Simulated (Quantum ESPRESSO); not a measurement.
# Bands of P along high-symmetry lines

A single layer of P with a hexagonal cell, 1.2 Å from its lowest to its highest nuclei, a = 3.283 Å in the plane. The bands below were taken from a PBE calculation by Quantum ESPRESSO (a plane-wave cutoff of 490 eV). Dots are the computed points. Zero is the top of the valence band.

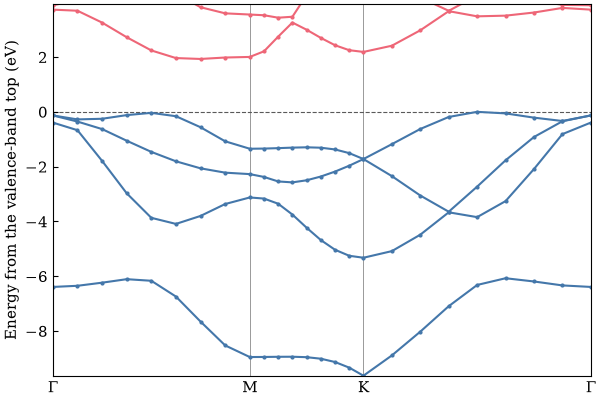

On the lines shown, the highest filled state is between Γ and K (about 50 % of the way from Γ), the lowest empty one between M and Γ (about 25 % of the way from M). That makes an indirect gap of 1.93 eV. Vertical transitions start at 2.12 eV, between M and Γ (about 38 % of the way from M). The uppermost set of filled bands, three in number, spans 5.3 eV on these lines. Gaps from PBE tend to fall short of measured ones, often by a third or more.

```
point  highest filled (eV)  lowest empty (eV)  difference (eV)
    Γ                −0.13               3.73             3.86
    M                −1.35               2.00             3.35
    K                −1.72               2.19             3.91
```

Measured cost of this study's runs, whether or not they are used above (Quantum ESPRESSO's pw.x, PBE, P, 2 atoms, cutoff 36 Ry), all on 8 MPI ranks of Arm Neoverse V2, shared host:

| run | k-mesh | wall time |
| --- | --- | --- |
| SCF | 12×12×1 | 2.4 s |
| bands at fixed density | – | 1.6 s |

Each time is that of one step. Some steps read the files of earlier runs, which need not all be listed here.

[This study's Quantum ESPRESSO runs used version 7.5.]
